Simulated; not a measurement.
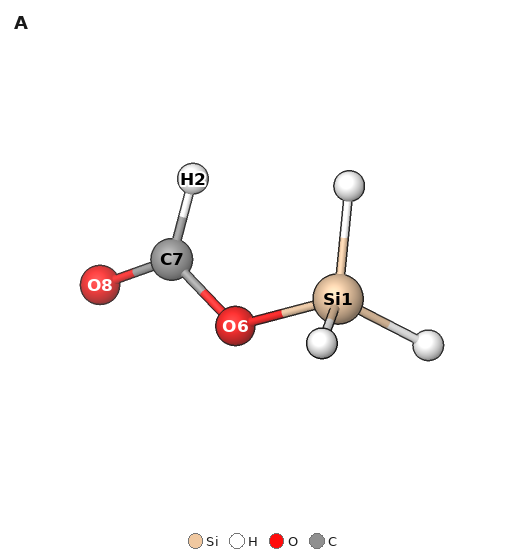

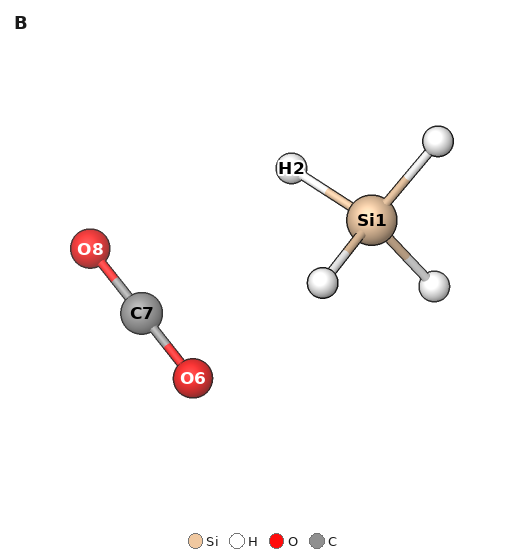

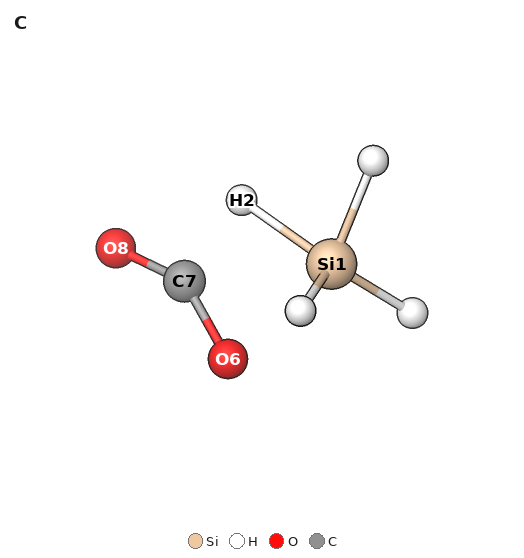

Three stationary points along one reaction path, in mixed order. Sticks follow a distance rule, so a partial bond may show as a full stick or not at all. Charge 0, singlet. Geometries: PBE0-D4/def2-TZVP; all other levels are single points on them, and energies count from the start as drawn. Program: an electronic-structure code. In CBS estimates cores are frozen, and CCSD(T) − MP2 is taken in the smaller basis.

### Which panel shows the transition state?

C.

### Which bonds form and which break from B to A?

Formed: Si1–O6, H2–C7; broken: Si1–H2. At the saddle point Si1···O6 is 2.06 Å, H2···C7 is 1.39 Å, Si1···H2 is 1.66 Å.

Give the electronic barrier and the reaction energy from B to A in kcal/mol (no zero-point energy) with CCSD(T)/CBS (MP2 limit from def2-TZVPP and def2-QZVPP plus CCSD(T) − MP2); B3LYP-D4/6-31G.

```
                                                                    level  barrier  reaction energy
CCSD(T)/CBS (MP2 limit from def2-TZVPP and def2-QZVPP plus CCSD(T) − MP2)     43.6            −11.3
                                                           B3LYP-D4/6-31G     50.7             −7.6
```

Run times: 3 of the runs behind this (B3LYP-D4/6-31G; inputs of 8 atoms) took 0.75 to 0.85 s of wall time each, on 2 threads of Arm Neoverse V1. Launch command: `dft run in.yaml --threads 2 --pin off --events-out ev --progress --plain --max-ram 4352MiB`. The hosts were shared, so the times are rough. The program was a development build.
